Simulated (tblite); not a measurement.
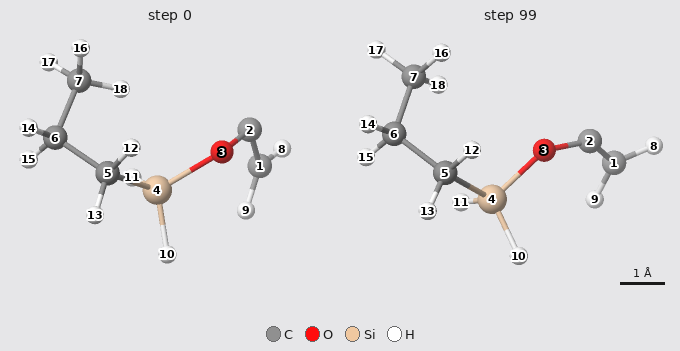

The structure of C₅H₁₁OSi (multiplicity 2) before (left) and after (right) a relaxation, at one scale.

Style: ball-and-stick. Shown at a tilt.

Theory: GFN2-xTB geometry optimisation, gas phase (tblite). 

**What changed between the two?**

The atom that moves furthest after the best rigid fit is H8 (0.83 Å). Largest moves by element: H 0.83 Å, O 0.56 Å, C 0.34 Å, Si 0.24 Å. Near-neighbour distances that change, for instance: O3–Si4 1.751 → 1.647 Å, C2–O3 1.370 → 1.294 Å, Si4–C5 1.857 → 1.897 Å, C1–C2 1.335 → 1.302 Å. Bond angles that change, for instance: C2–O3–Si4 116.5° → 137.2°, C1–C2–O3 117.3° → 138.0°, H16–C7–H18 115.5° → 108.2°. Among other motions, groups turn about C2–O3 by about 60°, O3–Si4 by about 40°, C6–C7 by about 30°. After 99 geometry steps the energy has fallen by 92.5 kJ/mol.

The GFN2-xTB geometry optimisation behind this (18 atoms in its input) took 0.57 s (wall time) on one thread of Arm Neoverse V2, with a peak memory of 0.18 GiB. The host was shared with other jobs.
